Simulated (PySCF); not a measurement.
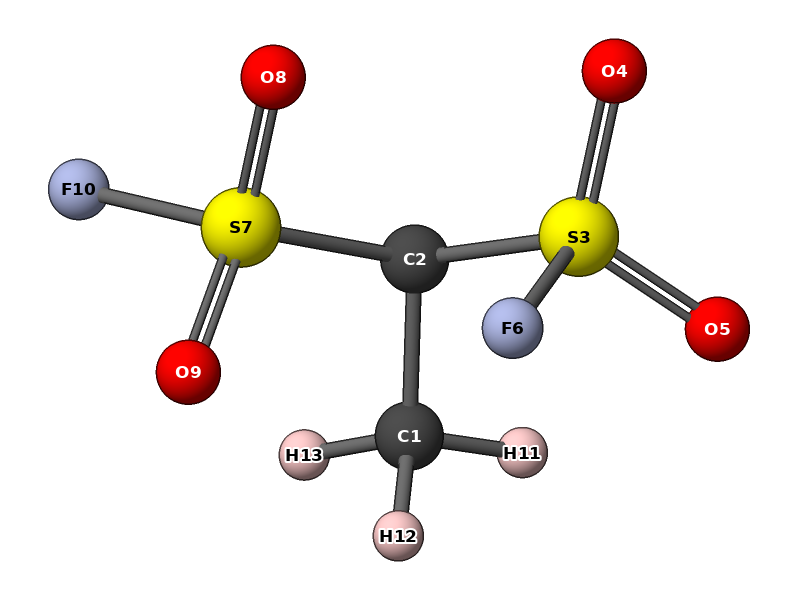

The questions are on isotropic NMR shieldings of the S atoms. Charge −1, singlet. Geometry: a frame of a GFN2-xTB molecular-dynamics simulation, not a minimum. Method: GIAO PBE0/pcSseg-1 NMR shielding, non-relativistic, gas phase (PySCF 2.14.0).

Give the isotropic NMR shieldings of the S atoms atom by atom.

| atom | σ (ppm) |
| --- | --- |
| S3 | 89.0 |
| S7 | 114.1 |

Cost: the PBE0/pcSseg-1 NMR shielding run behind this (13 atoms in its input) took 84 s of wall time on one thread (processor not recorded).
